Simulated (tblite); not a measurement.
# Geometry relaxation of C5H10F2Si (part 1 of 2)

- system: C5H10F2Si
- method: GFN2-xTB geometry optimisation, gas phase (tblite 0.8.0)

It belongs to a series of runs on one base structure; here: H on C replaced by CHF2.

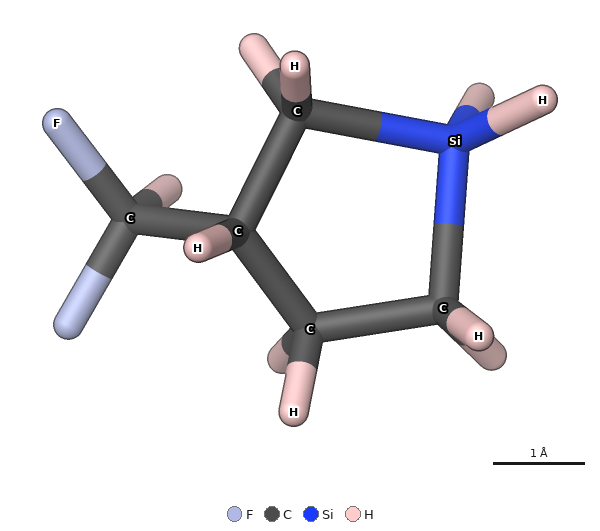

Fig. 1: The structure as given in the input (stick view, seen on its broad side). Bond lengths as drawn: C–C 1.42 to 1.53 Å, C–F 1.36 to 1.39 Å, C–H 1.11 to 1.13 Å, C–Si 1.86 Å and H–Si 1.45 to 1.47 Å.

The input:
```
{"job": {"kind": "relax", "xc": "GFN2-xTB", "basis": "xTB"}, "charge": 0, "multiplicity": 1}
F      2.623700    -0.742100     1.109700
C      1.994200    -0.056000     0.075600
F      2.706200     1.015400    -0.373700
C      0.591400     0.356100     0.535400
C     -0.029400     1.054100    -0.538900
C     -1.453200     0.712900    -0.794300
Si    -1.595300    -1.011500    -0.116100
C     -0.074000    -0.903600     0.945800
H      1.856600    -0.802200    -0.754900
H      0.739900     0.982100     1.445200
H      0.545700     0.953200    -1.490800
H     -0.007700     2.163200    -0.334000
H     -2.099800     1.366300    -0.166300
H     -1.743700     0.788800    -1.861900
H     -1.503800    -2.030400    -1.147800
H     -2.810000    -1.096600     0.708000
H     -0.321900    -0.946200     2.024400
H      0.572400    -1.797100     0.722800
```

The first line tells a small driver script what to run in tblite; the rest is the geometry in Å.

Hardware: 1 CPU thread, shared host.

Command:
```bash
OMP_NUM_THREADS=1 python <driver script> task.json out
```

What the program printed:
```
step      E/eV     max force
  0    -734.03900    5.024
  1    -734.48572    0.980
  2    -734.54882    0.774
  3    -734.63794    0.621
  4    -734.66697    0.427
  5    -734.68680    0.301
  6    -734.69792    0.307
  7    -734.70930    0.321
  8    -734.71804    0.238
  9    -734.72529    0.202
 10    -734.73141    0.197
 11    -734.73716    0.227
 12    -734.74160    0.141
 13    -734.74441    0.112
 14    -734.74638    0.114
 15    -734.74838    0.152
 16    -734.75043    0.115
 17    -734.75209    0.097
 18    -734.75331    0.074
 19    -734.75445    0.104
 20    -734.75574    0.098
 21    -734.75716    0.106
 22    -734.75864    0.093
 23    -734.76037    0.121
 24    -734.76275    0.145
 25    -734.76599    0.160
 26    -734.76953    0.166
 27    -734.77268    0.161
 28    -734.77555    0.141
 29    -734.77861    0.143
 30    -734.78264    0.177
 31    -734.78800    0.204
 32    -734.79429    0.172
 33    -734.80018    0.169
 34    -734.80446    0.134
 35    -734.80735    0.145
 36    -734.80886    0.153
 37    -734.81159    0.136
 38    -734.81358    0.104
 39    -734.81667    0.086
 40    -734.81826    0.100
 41    -734.82054    0.107
 42    -734.82195    0.107
 43    -734.82320    0.073
 44    -734.82425    0.071
 45    -734.82554    0.084
 46    -734.82672    0.089
 47    -734.82778    0.091
 48    -734.82879    0.071
 49    -734.82985    0.101
 50    -734.83082    0.082
 51    -734.83157    0.061
 52    -734.83223    0.061
 53    -734.83307    0.087
 54    -734.83432    0.119
 55    -734.83592    0.111
 56    -734.83759    0.109
 57    -734.83931    0.097
 58    -734.84141    0.113
 59    -734.84410    0.134
 60    -734.84721    0.149
 61    -734.85044    0.135
 62    -734.85403    0.146
 63    -734.85875    0.200
 64    -734.86310    0.220
 65    -734.86595    0.294
 66    -734.87169    0.153
 67    -734.87553    0.130
 68    -734.87963    0.194
 69    -734.88507    0.191
 70    -734.89153    0.203
 71    -734.89431    0.197
 72    -734.89915    0.145
 73    -734.90192    0.118
 74    -734.90383    0.089
 75    -734.90501    0.068
 76    -734.90573    0.053
 77    -734.90626    0.045
 78    -734.90667    0.058
 79    -734.90700    0.058
 80    -734.90733    0.050
 81    -734.90765    0.040
 82    -734.90807    0.043
 83    -734.90850    0.060
 84    -734.90893    0.072
 85    -734.90933    0.062
 86    -734.90974    0.047
 87    -734.91015    0.040
 88    -734.91058    0.051
 89    -734.91098    0.047
 90    -734.91136    0.049
 91    -734.91174    0.047
 92    -734.91223    0.056
 93    -734.91296    0.064
 94    -734.91389    0.084
 95    -734.91480    0.079
 96    -734.91555    0.070
 97    -734.91619    0.061
 98    -734.91670    0.038
 99    -734.91703    0.036
100    -734.91721    0.029
101    -734.91733    0.036
102    -734.91743    0.025
103    -734.91755    0.021
104    -734.91761    0.021
105    -734.91766    0.018
106    -734.91770    0.013
107    -734.91774    0.013
108    -734.91776    0.012
109    -734.91779    0.010
110    -734.91781    0.010
111    -734.91784    0.014
112    -734.91786    0.013
113    -734.91788    0.008
```

Trajectory as extended XYZ (Å, eV, eV/Å), 27 of the 114 frames kept, from step=0 to step=113:
```
18
Properties=species:S:1:pos:R:3:forces:R:3 step=0 energy=-734.03900
F     2.6237   -0.7421    1.1097    0.2300   1.0320  -0.9590
C     1.9942   -0.0560    0.0756   -0.3710  -0.7560   0.1040
F     2.7062    1.0154   -0.3737    0.2150  -0.8020   0.5760
C     0.5914    0.3561    0.5354    2.9290  -0.5690   2.9230
C    -0.0294    1.0541   -0.5389   -0.3470   3.9650  -3.0660
C    -1.4532    0.7129   -0.7943   -1.6170   0.1340  -0.2670
Si   -1.5953   -1.0115   -0.1161   -1.4450  -0.8850   0.0590
C    -0.0740   -0.9036    0.9458   -0.2940  -2.2130   0.8170
H     1.8566   -0.8022   -0.7549    0.5650   0.5370   0.2980
H     0.7399    0.9821    1.4452   -0.0820  -0.0710  -0.4650
H     0.5457    0.9532   -1.4908   -0.2650  -0.1280   0.4920
H    -0.0077    2.1632   -0.3340    0.2770  -0.6630  -0.2650
H    -2.0998    1.3663   -0.1663    0.2040  -0.2460  -0.7270
H    -1.7437    0.7888   -1.8619    0.1360   0.3050   0.7620
H    -1.5038   -2.0304   -1.1478   -0.0120  -0.2060  -0.1240
H    -2.8100   -1.0966    0.7080    0.0300  -0.1890  -0.0960
H    -0.3219   -0.9462    2.0244    0.3350   0.0270  -0.5640
H     0.5724   -1.7971    0.7228   -0.4890   0.7280   0.5010
18
Properties=species:S:1:pos:R:3:forces:R:3 step=4 energy=-734.66697
F     2.6903   -0.6861    1.0630    0.3170  -0.1600   0.2370
C     1.9864   -0.0837    0.0854    0.1400   0.1470  -0.0410
F     2.7408    0.9576   -0.3293    0.2600   0.2590  -0.0430
C     0.6269    0.3484    0.5685   -0.0860   0.0160   0.2420
C    -0.0338    1.1358   -0.5803   -0.0230  -0.0340  -0.0010
C    -1.4874    0.7100   -0.7915    0.1220   0.1050   0.0430
Si   -1.6613   -1.0513   -0.1178    0.0800   0.0870  -0.0530
C    -0.1034   -0.9558    0.9545    0.0280   0.2620  -0.0400
H     1.9009   -0.7803   -0.7558    0.0970  -0.1680  -0.1670
H     0.7497    0.9981    1.4508   -0.0040  -0.2070  -0.2360
H     0.5418    0.9526   -1.4976   -0.1650   0.1020   0.1400
H     0.0183    2.2052   -0.3527    0.0710  -0.1240  -0.1810
H    -2.1199    1.3737   -0.2105   -0.2100   0.0940  -0.0370
H    -1.7590    0.8184   -1.8363   -0.0900   0.0760  -0.0290
H    -1.5101   -2.0582   -1.1645   -0.1160  -0.1050  -0.0150
H    -2.8431   -1.1239    0.7179   -0.2910  -0.2170   0.0580
H    -0.3069   -0.9579    2.0215   -0.0660  -0.0430   0.0120
H     0.5610   -1.7963    0.7631   -0.0640  -0.0880   0.1120
18
Properties=species:S:1:pos:R:3:forces:R:3 step=9 energy=-734.72529
F     2.7482   -0.6859    1.0666   -0.0120   0.0630  -0.0530
C     2.0344   -0.0772    0.0847   -0.1050   0.0240   0.0150
F     2.7859    0.9799   -0.3191   -0.0380  -0.0580   0.0430
C     0.6488    0.3393    0.5650   -0.0630   0.0120  -0.0240
C    -0.0387    1.1340   -0.5717    0.0260  -0.0200  -0.0480
C    -1.5009    0.7296   -0.7828   -0.0310  -0.0490   0.0450
Si   -1.6807   -1.0432   -0.1170   -0.0280  -0.0110   0.0330
C    -0.1084   -0.9441    0.9542   -0.0250  -0.0400  -0.0340
H     1.9483   -0.7833   -0.7603    0.1850   0.0660   0.0210
H     0.7575    0.9828    1.4395    0.0880   0.0140   0.0430
H     0.5170    0.9611   -1.4918    0.0080  -0.1370  -0.1480
H     0.0402    2.2048   -0.3846   -0.0070   0.0220   0.1160
H    -2.1625    1.3938   -0.2281    0.0310   0.0460   0.0570
H    -1.7752    0.8409   -1.8307    0.0350  -0.0110   0.0290
H    -1.5444   -2.0769   -1.1588   -0.0890   0.1030   0.1160
H    -2.8897   -1.1838    0.7085    0.0820  -0.0870  -0.1340
H    -0.3254   -0.9597    2.0210   -0.0550   0.1340  -0.0330
H     0.5369   -1.8057    0.7937    0.0000  -0.0720  -0.0440
18
Properties=species:S:1:pos:R:3:forces:R:3 step=13 energy=-734.74441
F     2.7628   -0.6769    1.0654   -0.0340   0.0530   0.0790
C     2.0456   -0.0708    0.0854    0.0160  -0.0340  -0.0230
F     2.7942    0.9909   -0.3090   -0.0540   0.0580   0.0500
C     0.6542    0.3345    0.5583    0.0060  -0.0220  -0.0110
C    -0.0380    1.1277   -0.5782    0.0090   0.0050   0.0070
C    -1.5104    0.7366   -0.7715    0.0690   0.0350   0.0050
Si   -1.6874   -1.0339   -0.1096    0.0000   0.0050  -0.0180
C    -0.1107   -0.9451    0.9495    0.0030   0.0190  -0.0010
H     2.0025   -0.7742   -0.7600    0.0040  -0.0110  -0.0810
H     0.7760    0.9747    1.4383    0.0010  -0.0160  -0.0640
H     0.5022    0.9383   -1.5105   -0.0500  -0.0360   0.0460
H     0.0477    2.1974   -0.3787    0.0290  -0.0260  -0.0200
H    -2.1702    1.4097   -0.2213    0.1050   0.0020   0.0330
H    -1.7756    0.8455   -1.8217   -0.0370  -0.0200   0.0340
H    -1.5788   -2.0668   -1.1367   -0.0010  -0.0470  -0.1020
H    -2.8985   -1.2300    0.6789   -0.0770  -0.0170   0.0550
H    -0.3466   -0.9319    2.0121    0.0230   0.0310  -0.0100
H     0.5222   -1.8194    0.7977   -0.0130   0.0200   0.0200
18
Properties=species:S:1:pos:R:3:forces:R:3 step=17 energy=-734.75209
F     2.7592   -0.6610    1.0794   -0.0170  -0.0170  -0.0270
C     2.0505   -0.0729    0.0818    0.0080   0.0370   0.0140
F     2.7839    1.0066   -0.2936   -0.0030   0.0280  -0.0040
C     0.6569    0.3272    0.5501    0.0010  -0.0170  -0.0290
C    -0.0341    1.1237   -0.5796   -0.0050  -0.0410  -0.0240
C    -1.5045    0.7404   -0.7640   -0.0750  -0.0560   0.0240
Si   -1.6945   -1.0343   -0.1108   -0.0460  -0.0600  -0.0040
C    -0.1141   -0.9435    0.9462   -0.0370  -0.0250   0.0000
H     2.0279   -0.7704   -0.7739    0.0220   0.0290   0.0710
H     0.7853    0.9695    1.4257   -0.0010   0.0020   0.0000
H     0.4898    0.9192   -1.5137    0.0620   0.0090  -0.0460
H     0.0590    2.1916   -0.3799    0.0490  -0.0020  -0.0580
H    -2.1489    1.4190   -0.2074    0.0060   0.0220   0.0590
H    -1.7835    0.8438   -1.8105   -0.0210   0.0300   0.0100
H    -1.5930   -2.0678   -1.1479    0.0090   0.0470  -0.0190
H    -2.9129   -1.2504    0.6755    0.0480   0.0320  -0.0140
H    -0.3502   -0.9127    2.0075    0.0030  -0.0190   0.0190
H     0.5144   -1.8217    0.8035   -0.0030   0.0010   0.0270
18
Properties=species:S:1:pos:R:3:forces:R:3 step=22 energy=-734.75864
F     2.7566   -0.6517    1.0872    0.0270   0.0290   0.0140
C     2.0553   -0.0632    0.0848    0.0190  -0.0410   0.0080
F     2.7751    1.0312   -0.2778   -0.0110  -0.0270   0.0370
C     0.6533    0.3178    0.5393    0.0450   0.0060   0.0090
C    -0.0329    1.1080   -0.5955    0.0340   0.0010  -0.0020
C    -1.5123    0.7375   -0.7509    0.0530   0.0590  -0.0240
Si   -1.7045   -1.0446   -0.1132    0.0430   0.0760  -0.0020
C    -0.1237   -0.9480    0.9450    0.0550  -0.0010   0.0130
H     2.0608   -0.7593   -0.7683   -0.0140  -0.0010  -0.0320
H     0.7888    0.9634    1.4115   -0.0850   0.0290   0.0220
H     0.4935    0.9010   -1.5304   -0.0540  -0.0750  -0.0110
H     0.0836    2.1767   -0.4066   -0.0300  -0.0080  -0.0420
H    -2.1276    1.4286   -0.1736   -0.0040  -0.0620   0.0120
H    -1.8042    0.8545   -1.7923   -0.0660   0.0360   0.0160
H    -1.6029   -2.0555   -1.1705    0.0130   0.0170  -0.0120
H    -2.9186   -1.2604    0.6736    0.0000   0.0070   0.0110
H    -0.3550   -0.9025    2.0077   -0.0330  -0.0210  -0.0060
H     0.5058   -1.8272    0.8185    0.0090  -0.0230  -0.0110
18
Properties=species:S:1:pos:R:3:forces:R:3 step=26 energy=-734.76953
F     2.7661   -0.6302    1.1065    0.0060  -0.0090   0.0360
C     2.0649   -0.0543    0.0978    0.0670   0.0100   0.0140
F     2.7595    1.0647   -0.2381    0.0540  -0.0060  -0.0090
C     0.6513    0.3054    0.5280    0.0370  -0.0130  -0.0260
C    -0.0206    1.0777   -0.6313   -0.0370   0.0080   0.0570
C    -1.5101    0.7487   -0.7349   -0.1070  -0.0910   0.0170
Si   -1.7019   -1.0393   -0.1196   -0.0740  -0.0840  -0.0180
C    -0.1233   -0.9583    0.9463   -0.0570  -0.0140  -0.0570
H     2.1110   -0.7396   -0.7648   -0.0630   0.0110   0.0260
H     0.7570    0.9648    1.3946   -0.0440   0.0360  -0.0120
H     0.4847    0.8347   -1.5702   -0.0870  -0.1350   0.0410
H     0.1191    2.1465   -0.4780    0.0470   0.0890  -0.0090
H    -2.0909    1.4199   -0.1013    0.0510   0.0260   0.0030
H    -1.8693    0.8943   -1.7514    0.0420   0.0620   0.0040
H    -1.6100   -2.0172   -1.2147    0.0150   0.0440   0.0840
H    -2.9186   -1.2659    0.6739    0.1060   0.0150  -0.0720
H    -0.3750   -0.8978    2.0051    0.0260  -0.0100  -0.0410
H     0.4973   -1.8480    0.8405    0.0180   0.0600  -0.0390
18
Properties=species:S:1:pos:R:3:forces:R:3 step=30 energy=-734.78264
F     2.7767   -0.6131    1.1325   -0.0520   0.0110  -0.0310
C     2.0825   -0.0422    0.1152   -0.1020   0.0520   0.0180
F     2.7619    1.0910   -0.2042    0.0550  -0.0440  -0.0060
C     0.6515    0.2971    0.5166   -0.0700   0.0740   0.0350
C    -0.0199    1.0517   -0.6546   -0.0170  -0.0210  -0.0410
C    -1.5212    0.7503   -0.7154    0.0670   0.1450   0.0420
Si   -1.7044   -1.0426   -0.1296    0.0650   0.0630  -0.0200
C    -0.1282   -0.9666    0.9340    0.0730   0.0440  -0.0060
H     2.1409   -0.7196   -0.7541    0.0020   0.0120   0.0760
H     0.7155    0.9728    1.3750    0.0360  -0.0040   0.0050
H     0.4491    0.7384   -1.5921   -0.0500  -0.0290   0.0360
H     0.1590    2.1275   -0.5489    0.0020  -0.1550  -0.0550
H    -2.0486    1.4159   -0.0335   -0.0390   0.0420   0.0240
H    -1.9174    0.9464   -1.7109    0.0740   0.0080   0.0510
H    -1.6111   -1.9798   -1.2412    0.0270  -0.1460  -0.0960
H    -2.9028   -1.2698    0.6631   -0.1330  -0.0540   0.0730
H    -0.3880   -0.8970    1.9903    0.0300  -0.0080  -0.0230
H     0.4957   -1.8540    0.8461    0.0320   0.0100  -0.0810
18
Properties=species:S:1:pos:R:3:forces:R:3 step=35 energy=-734.80735
F     2.7617   -0.5772    1.1811   -0.0520   0.0080   0.0890
C     2.0897   -0.0043    0.1515    0.0190  -0.0310   0.0040
F     2.7797    1.1279   -0.1457   -0.0370   0.0210   0.0030
C     0.6415    0.3047    0.5016   -0.0130  -0.0130   0.0290
C    -0.0216    0.9927   -0.7022    0.0160  -0.0080   0.0370
C    -1.5311    0.7855   -0.6597   -0.0040  -0.1060   0.0200
Si   -1.7073   -1.0394   -0.1587   -0.0450  -0.0200   0.0410
C    -0.1216   -0.9706    0.9042   -0.0500  -0.0220  -0.0050
H     2.1837   -0.6811   -0.7108   -0.0100  -0.0390  -0.0570
H     0.6502    0.9973    1.3467    0.0370   0.0460   0.0300
H     0.3630    0.5433   -1.6186    0.0590   0.0180  -0.0730
H     0.2386    2.0494   -0.7035    0.0410   0.0920  -0.1040
H    -1.9751    1.4288    0.0985   -0.0240   0.0570  -0.0080
H    -1.9747    1.0484   -1.6158   -0.0330   0.0350   0.0020
H    -1.6010   -1.9520   -1.3075   -0.0100   0.0570   0.1050
H    -2.9001   -1.2933    0.6546    0.0350  -0.0470  -0.0730
H    -0.3945   -0.9011    1.9562    0.0550  -0.0700   0.0310
H     0.5099   -1.8528    0.8164    0.0160   0.0210  -0.0720
18
Properties=species:S:1:pos:R:3:forces:R:3 step=39 energy=-734.81667
F     2.7425   -0.5732    1.2010   -0.0040   0.0180  -0.0130
C     2.0853   -0.0046    0.1582   -0.0160  -0.0110   0.0230
F     2.7787    1.1254   -0.1427   -0.0240  -0.0300   0.0260
C     0.6374    0.3117    0.5070    0.0220   0.0150  -0.0600
C    -0.0201    0.9894   -0.7056   -0.0020   0.0340  -0.0340
C    -1.5318    0.7866   -0.6502    0.0110   0.0710  -0.0480
Si   -1.7102   -1.0374   -0.1539    0.0220   0.0590   0.0460
C    -0.1217   -0.9707    0.9005    0.0550   0.0290   0.0270
H     2.1761   -0.6844   -0.7064    0.0150   0.0020   0.0650
H     0.6512    1.0099    1.3512   -0.0100  -0.0330  -0.0430
H     0.3589    0.5276   -1.6223    0.0110  -0.0160   0.0310
H     0.2498    2.0462   -0.7426   -0.0090   0.0070   0.0130
H    -1.9741    1.4393    0.1028    0.0330  -0.0010   0.0320
H    -1.9754    1.0645   -1.6015   -0.0590  -0.0300  -0.0550
H    -1.5962   -1.9495   -1.2934   -0.0010  -0.0110  -0.0130
H    -2.9008   -1.3077    0.6438   -0.0680  -0.0450   0.0190
H    -0.3775   -0.9235    1.9576    0.0470  -0.0580   0.0280
H     0.5191   -1.8435    0.7846   -0.0220   0.0010  -0.0440
18
Properties=species:S:1:pos:R:3:forces:R:3 step=43 energy=-734.82320
F     2.7237   -0.5596    1.2292    0.0120   0.0030   0.0020
C     2.0820    0.0002    0.1731    0.0240   0.0270  -0.0070
F     2.7742    1.1302   -0.1231    0.0500   0.0270   0.0020
C     0.6329    0.3181    0.4980   -0.0090  -0.0130   0.0250
C    -0.0195    0.9822   -0.7251   -0.0020  -0.0430   0.0130
C    -1.5330    0.8033   -0.6418   -0.0140  -0.0340  -0.0020
Si   -1.7129   -1.0249   -0.1446   -0.0670   0.0100  -0.0230
C    -0.1156   -0.9675    0.8961   -0.0390  -0.0270  -0.0270
H     2.1868   -0.6821   -0.6855    0.0280  -0.0370   0.0260
H     0.6406    1.0178    1.3378   -0.0470   0.0440   0.0090
H     0.3440    0.4798   -1.6255   -0.0050   0.0090  -0.0300
H     0.2720    2.0319   -0.7988   -0.0200  -0.0150   0.0480
H    -1.9468    1.4502    0.1334    0.0300   0.0180  -0.0290
H    -2.0011    1.0876   -1.5809   -0.0190  -0.0220   0.0010
H    -1.5948   -1.9360   -1.2899    0.0020   0.0380   0.0160
H    -2.9119   -1.3355    0.6326    0.0110   0.0220   0.0100
H    -0.3517   -0.9525    1.9591    0.0720   0.0130   0.0010
H     0.5222   -1.8367    0.7442   -0.0100  -0.0200  -0.0340
18
Properties=species:S:1:pos:R:3:forces:R:3 step=48 energy=-734.82879
F     2.7165   -0.5489    1.2494   -0.0010   0.0390   0.0340
C     2.0840    0.0076    0.1848    0.0150  -0.0260   0.0270
F     2.7844    1.1338   -0.1121   -0.0340  -0.0390   0.0050
C     0.6271    0.3200    0.4958    0.0490  -0.0040  -0.0510
C    -0.0214    0.9707   -0.7362    0.0060   0.0050  -0.0180
C    -1.5365    0.8060   -0.6424    0.0010   0.0140   0.0200
Si   -1.7276   -1.0146   -0.1358    0.0280  -0.0260   0.0520
C    -0.1166   -0.9713    0.8884    0.0610   0.0120   0.0080
H     2.1987   -0.6916   -0.6609    0.0050   0.0560   0.0060
H     0.6167    1.0320    1.3282   -0.0300  -0.0470  -0.0220
H     0.3390    0.4616   -1.6344   -0.0080   0.0110  -0.0040
H     0.2734    2.0194   -0.8111   -0.0100  -0.0120  -0.0020
H    -1.9223    1.4642    0.1364   -0.0400   0.0170  -0.0160
H    -2.0216    1.0888   -1.5740    0.0390  -0.0080   0.0100
H    -1.5920   -1.9166   -1.2831   -0.0210  -0.0070  -0.0310
H    -2.9224   -1.3426    0.6356   -0.0190   0.0350   0.0370
H    -0.3047   -0.9746    1.9607   -0.0230  -0.0110  -0.0140
H     0.5165   -1.8376    0.6991   -0.0200  -0.0110  -0.0390
18
Properties=species:S:1:pos:R:3:forces:R:3 step=52 energy=-734.83223
F     2.7123   -0.5325    1.2752   -0.0140   0.0180   0.0040
C     2.0893    0.0100    0.1984   -0.0070   0.0270  -0.0120
F     2.7875    1.1345   -0.1030    0.0130   0.0420   0.0100
C     0.6288    0.3180    0.4872   -0.0320  -0.0220   0.0130
C    -0.0216    0.9611   -0.7465    0.0000   0.0150   0.0130
C    -1.5376    0.8075   -0.6354    0.0130   0.0030  -0.0050
Si   -1.7321   -1.0131   -0.1211   -0.0250   0.0340  -0.0330
C    -0.1085   -0.9742    0.8816   -0.0310  -0.0460  -0.0250
H     2.2126   -0.6879   -0.6455    0.0260  -0.0210   0.0140
H     0.5941    1.0315    1.3164    0.0210  -0.0200   0.0030
H     0.3317    0.4489   -1.6456   -0.0230  -0.0020   0.0060
H     0.2747    2.0079   -0.8239    0.0150   0.0250  -0.0280
H    -1.9151    1.4794    0.1365   -0.0100  -0.0220   0.0020
H    -2.0265    1.0890   -1.5648    0.0220  -0.0270  -0.0190
H    -1.5978   -1.9019   -1.2835   -0.0390   0.0090   0.0300
H    -2.9323   -1.3389    0.6460    0.0280   0.0370   0.0270
H    -0.2776   -0.9903    1.9565    0.0010  -0.0290  -0.0090
H     0.5094   -1.8426    0.6598    0.0420  -0.0210   0.0070
```

The GFN2-xTB geometry optimisation behind this (18 atoms in its input) took 0.63 s of wall time on one thread of Arm Neoverse V2, with a peak memory of 0.18 GiB. The machine was shared with other jobs, which can slow a run.
